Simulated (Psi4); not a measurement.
**GeH$_{3}$O: property calculation**

System: GeH$_{3}$O, multiplicity 2, SMILES [OH][GeH2].
Method: HF/def2-TZVP, UHF (Psi4 1.11).

The geometry comes from this level: PBE0-D4/def2-TZVP.

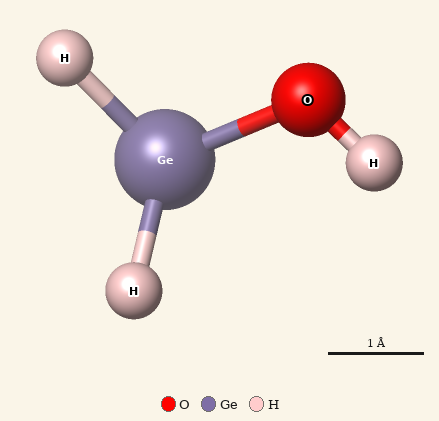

The input geometry (ball-and-stick view, seen on its broad side). Sticks mark near contacts. Bond lengths as drawn: Ge–H 1.55 to 1.56 Å, Ge–O 1.79 Å and H–O 0.96 Å.

Input (job.inp)
```
memory 1600 MB

molecule molecule1 {
  0 2
  O      0.355500    -1.075800     0.460700
  Ge    -0.520100     0.416100     0.017700
  H      1.097400    -0.907600     1.046500
  H     -1.396800    -0.014400    -1.180300
  H      0.513900     1.508000    -0.385900
  units angstrom
  symmetry c1
}

set basis def2-TZVP
set reference uhf
set puream true
set scf_type pk
set maxiter 150

result, w = energy("hf", return_wfn=True)
oeprop(w, "DIPOLE", "QUADRUPOLE", "MULLIKEN_CHARGES", "LOWDIN_CHARGES", title="HF")
```

Launch command:
```bash
psi4 job.inp job.out -n 1
```

What the program printed
```
Psi4 1.11 release

   => Loading Basis Set <=

    Name: DEF2-TZVP
    Role: ORBITAL
    Keyword: BASIS

         ---------------------------------------------------------
                                   SCF
                              UHF Reference
                        1 Threads,   1525 MiB Core
         ---------------------------------------------------------

  ==> Geometry <==

    Molecular point group: c1
    Full point group: C1

    Geometry (in Angstrom), charge = 0, multiplicity = 2:

       Center              X                  Y                   Z               Mass
    ------------   -----------------  -----------------  -----------------  -----------------
         O            0.705663389181    -1.227961870034     0.372970999708    15.994914619570
         GE          -0.169936610819     0.263938129966    -0.070029000292    73.921177761000
         H            1.447563389181    -1.059761870034     0.958770999708     1.007825032230
         H           -1.046636610819    -0.166561870034    -1.268029000292     1.007825032230
         H            0.864063389181     1.355838129966    -0.473629000292     1.007825032230

  Running in c1 symmetry.

  Rotational constants: A =      3.29189  B =      0.35340  C =      0.33318 [cm^-1]
  Rotational constants: A =  98688.34796  B =  10594.76541  C =   9988.43755 [MHz]
  Nuclear repulsion =  113.083763680620223

  Charge       = 0
  Multiplicity = 2
  Electrons    = 43
  Nalpha       = 22
  Nbeta        = 21

  ==> Algorithm <==

  SCF Algorithm Type is PK.
  DIIS enabled.
  MOM disabled.
  Fractional occupation disabled.
  Guess Type is SAD.
  Energy threshold   = 1.00e-06
  Density threshold  = 1.00e-06
  Integral threshold = 1.00e-12

  ==> Primary Basis <==

  Basis Set: DEF2-TZVP
    Blend: DEF2-TZVP
    Number of shells: 39
    Number of basis functions: 97
    Number of Cartesian functions: 109
    Spherical Harmonics?: true
    Max angular momentum: 3

  ==> Integral Setup <==

  Using in-core PK algorithm.
   Calculation information:
      Number of atoms:                   5
      Number of AO shells:              39
      Number of primitives:             76
      Number of atomic orbitals:       109
      Number of basis functions:        97

      Integral cutoff                 1.00e-12
      Number of threads:                 1

  Performing in-core PK
  Using 22595762 doubles for integral storage.
  We computed 292352 shell quartets total.
  Whereas there are 304590 unique shell quartets.

  ==> DiskJK: Disk-Based J/K Matrices <==

    J tasked:                  Yes
    K tasked:                  Yes
    wK tasked:                  No
    Memory [MiB]:             1144
    Schwarz Cutoff:          1E-12

  Minimum eigenvalue in the overlap matrix is 4.7325648542E-03.
  Reciprocal condition number of the overlap matrix is 9.1468554277E-04.
    Using symmetric orthogonalization.

  ==> Pre-Iterations <==

  SCF Guess: Superposition of Atomic Densities via on-the-fly atomic UHF (no occupation information).

   -------------------------
    Irrep   Nso     Nmo
   -------------------------
     A         97      97
   -------------------------
    Total      97      97
   -------------------------

  ==> Iterations <==

                        Total Energy        Delta E     RMS |[F,P]|

   @UHF iter SAD: -2147.54609713243053   -2.14755e+03   0.00000e+00
   @UHF iter   1: -2150.76480399500315   -3.21871e+00   2.78226e-02 ADIIS/DIIS
   @UHF iter   2: -2151.27606307085716   -5.11259e-01   2.47393e-02 ADIIS/DIIS
   @UHF iter   3: -2151.98487697904557   -7.08814e-01   1.66789e-03 ADIIS/DIIS
   @UHF iter   4: -2151.99150965203489   -6.63267e-03   3.50499e-04 ADIIS/DIIS
   @UHF iter   5: -2151.99228407462988   -7.74423e-04   1.53923e-04 ADIIS/DIIS
   @UHF iter   6: -2151.99250708991121   -2.23015e-04   6.50985e-05 DIIS
   @UHF iter   7: -2151.99258124238531   -7.41525e-05   2.54814e-05 DIIS
   @UHF iter   8: -2151.99259467723095   -1.34348e-05   1.07951e-05 DIIS
   @UHF iter   9: -2151.99259704557971   -2.36835e-06   3.69559e-06 DIIS
   @UHF iter  10: -2151.99259733650706   -2.90927e-07   1.59821e-06 DIIS
   @UHF iter  11: -2151.99259739871150   -6.22044e-08   4.74094e-07 DIIS
  Energy and wave function converged.

  ==> Post-Iterations <==

   @Spin Contamination Metric:   5.017128205E-03
   @S^2 Expected:                7.500000000E-01
   @S^2 Observed:                7.550171282E-01
   @S   Expected:                5.000000000E-01
   @S   Observed:                5.000000000E-01

    Orbital Energies [Eh]
    ---------------------

    Alpha Occupied:

       1A   -405.249206     2A    -52.155125     3A    -46.244520
       4A    -46.241878     5A    -46.241656     6A    -20.554725
       7A     -7.201937     8A     -5.181148     9A     -5.174659
      10A     -5.173817    11A     -1.655493    12A     -1.651182
      13A     -1.649251    14A     -1.646604    15A     -1.646247
      16A     -1.318581    17A     -0.746606    18A     -0.635560
      19A     -0.540719    20A     -0.521347    21A     -0.475522
      22A     -0.334605

    Alpha Virtual:

      23A      0.108184    24A      0.163932    25A      0.167410
      26A      0.187067    27A      0.264103    28A      0.295883
      29A      0.342183    30A      0.350228    31A      0.381138
      32A      0.424098    33A      0.490896    34A      0.514187
      35A      0.557325    36A      0.576286    37A      0.626545
      38A      0.657553    39A      0.693460    40A      0.730690
      41A      0.814334    42A      0.976954    43A      1.056244
      44A      1.061891    45A      1.077397    46A      1.134957
      47A      1.164366    48A      1.182915    49A      1.215357
      50A      1.237573    51A      1.287749    52A      1.372837
      53A      1.412905    54A      1.545657    55A      1.583504
      56A      1.820960    57A      1.957828    58A      1.998329
      59A      2.124009    60A      2.128733    61A      2.153701
      62A      2.201151    63A      2.209747    64A      2.446557
      65A      2.520927    66A      2.534054    67A      2.644775
      68A      2.709432    69A      2.749794    70A      2.861182
      71A      2.942690    72A      2.955678    73A      2.990079
      74A      3.067612    75A      3.135774    76A      3.196302
      77A      3.237053    78A      3.311069    79A      3.718467
      80A      4.178500    81A      4.285969    82A      4.809593
      83A      5.143821    84A      5.584541    85A      5.605423
      86A      5.642968    87A      5.688389    88A      5.860862
      89A      5.930220    90A      6.183742    91A      6.697377
      92A      6.879060    93A      7.028661    94A      7.050729
      95A      7.420368    96A      7.507317    97A     45.047921

    Beta Occupied:

       1A   -405.246868     2A    -52.153660     3A    -46.241500
       4A    -46.241390     5A    -46.240549     6A    -20.550044
       7A     -7.196504     8A     -5.174158     9A     -5.173534
      10A     -5.168764    11A     -1.653789    12A     -1.648366
      13A     -1.646463    14A     -1.644380    15A     -1.644185
      16A     -1.305706    17A     -0.717699    18A     -0.615961
      19A     -0.513882    20A     -0.496517    21A     -0.456461

    Beta Virtual:

      22A      0.041404    23A      0.121797    24A      0.172968
      25A      0.195717    26A      0.202446    27A      0.289896
      28A      0.306263    29A      0.349782    30A      0.380150
      31A      0.405955    32A      0.455380    33A      0.523833
      34A      0.530897    35A      0.568595    36A      0.584228
      37A      0.641938    38A      0.670210    39A      0.700462
      40A      0.735871    41A      0.820349    42A      0.979146
      43A      1.072158    44A      1.077091    45A      1.114195
      46A      1.150325    47A      1.177563    48A      1.212877
      49A      1.233174    50A      1.252124    51A      1.317157
      52A      1.390561    53A      1.430748    54A      1.559679
      55A      1.591135    56A      1.823540    57A      1.960947
      58A      2.009317    59A      2.131550    60A      2.137674
      61A      2.163006    62A      2.211046    63A      2.218698
      64A      2.450028    65A      2.525687    66A      2.539676
      67A      2.652910    68A      2.717492    69A      2.758902
      70A      2.870462    71A      2.953728    72A      2.963263
      73A      3.001696    74A      3.075913    75A      3.142401
      76A      3.206510    77A      3.244342    78A      3.315833
      79A      3.724208    80A      4.180789    81A      4.313067
      82A      4.813007    83A      5.147773    84A      5.588352
      85A      5.609347    86A      5.647708    87A      5.693286
      88A      5.864337    89A      5.932809    90A      6.189285
      91A      6.702777    92A      6.887179    93A      7.037415
      94A      7.057533    95A      7.425787    96A      7.510427
      97A     45.050746

    Final Occupation by Irrep:
              A
    DOCC [    21 ]
    SOCC [     1 ]
    NA   [    22 ]
    NB   [    21 ]

  @UHF Final Energy: -2151.99259739871150

   => Energetics <=

    Nuclear Repulsion Energy =            113.0837636806202227
    One-Electron Energy =               -3226.1820639119323459
    Two-Electron Energy =                 961.1057028326008549
    Total Energy =                      -2151.9925973987114958

  UHF NO Occupations:
  HONO-2 :   20  A 1.9994500
  HONO-1 :   21  A 1.9984305
  HONO-0 :   22  A 1.0000000
  LUNO+0 :   23  A 0.0015695
  LUNO+1 :   24  A 0.0005500
  LUNO+2 :   25  A 0.0002343
  LUNO+3 :   26  A 0.0000650

Computation Completed

Properties will be evaluated at   0.000000,   0.000000,   0.000000 [a0]

Properties computed using the SCF density matrix

 Multipole Moments:

 ------------------------------------------------------------------------------------
     Multipole            Electronic (a.u.)      Nuclear  (a.u.)        Total (a.u.)
 ------------------------------------------------------------------------------------

 L = 1.  Multiply by 2.5417464519 to convert [e a0] to [Debye]
 Dipole X            :         -2.6157847            2.7822924            0.1665077
 Dipole Y            :          2.9383248           -2.3586813            0.5796435
 Dipole Z            :          0.3433173           -0.0756779            0.2676394
 Magnitude           :                                                    0.6598047

 ------------------------------------------------------------------------------------

	total time  =          3 seconds =       0.05 minutes

Properties will be evaluated at   0.000000,   0.000000,   0.000000 [a0]

Properties computed using the HF density matrix

 Multipole Moments:

 ------------------------------------------------------------------------------------
     Multipole            Electronic (a.u.)      Nuclear  (a.u.)        Total (a.u.)
 ------------------------------------------------------------------------------------

 L = 1.  Multiply by 2.5417464519 to convert [e a0] to [Debye]
 Dipole X            :         -2.6157847            2.7822924            0.1665077
 Dipole Y            :          2.9383248           -2.3586813            0.5796435
 Dipole Z            :          0.3433173           -0.0756779            0.2676394
 Magnitude           :                                                    0.6598047

 L = 2.  Multiply by 1.3450342976 to convert [e a0^2] to [Debye ang]
 Quadrupole XX       :        -48.4777288           31.5871058          -16.8906230
 Quadrupole XY       :         30.3706623          -30.5530399           -0.1823776
 Quadrupole XZ       :        -15.4858226           17.1130906            1.6272680
 Quadrupole YY       :        -82.6641846           61.7133023          -20.9508824
 Quadrupole YZ       :         20.0186421          -20.3638101           -0.3451680
 Quadrupole ZZ       :        -32.1977775           14.3601540          -17.8376235
 Traceless XX        :          5.9688349           -4.2997482            1.6690867
 Traceless YY        :        -28.2176210           25.8264482           -2.3911728
 Traceless ZZ        :         22.2487861          -21.5267000            0.7220861

 ------------------------------------------------------------------------------------
  Mulliken Charges: (a.u.)
   Center  Symbol    Alpha    Beta     Spin     Total
       1     O     4.36677  4.31482  0.05195 -0.68159
       2    GE    16.21769 15.40094  0.81675  0.38137
       3     H     0.33094  0.33489 -0.00395  0.33417
       4     H     0.53370  0.47346  0.06024 -0.00716
       5     H     0.55090  0.47589  0.07501 -0.02679

   Total alpha = 22.00000, Total beta = 21.00000, Total charge = -0.00000

  Lowdin Charges: (a.u.)
   Center  Symbol    Alpha    Beta     Spin     Total
       1     O     4.19447  4.12796  0.06651 -0.32242
       2    GE    16.25512 15.40022  0.85490  0.34467
       3     H     0.42199  0.42109  0.00089  0.15692
       4     H     0.56001  0.52495  0.03506 -0.08496
       5     H     0.56842  0.52579  0.04263 -0.09420

  Total alpha = 22.00000, Total beta = 21.00000, Total charge = -0.00000

    Psi4 run time: 0:00:03.51
```

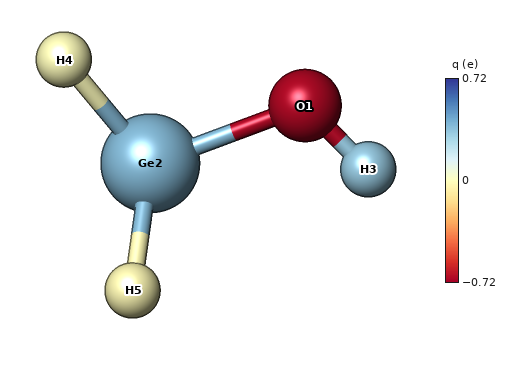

Mulliken charges, as the colour of each atom (ball-and-stick view, seen on its broad side; atoms are numbered from 1 in the order of the input). By element: O −0.68, Ge +0.38 and H −0.03 to +0.33 e.

Results in brief

```csv
quantity,value
outcome,converged
total energy,−2151.992597 hartree
basis functions,97
⟨S²⟩,0.755
dipole moment,1.68 D
hardware,"1 thread of Intel Xeon @ 2.50GHz (Skylake/Cascade Lake), 16 GiB of memory available, shared host"
wall time,4.8 s
peak memory,0.39 GiB
```
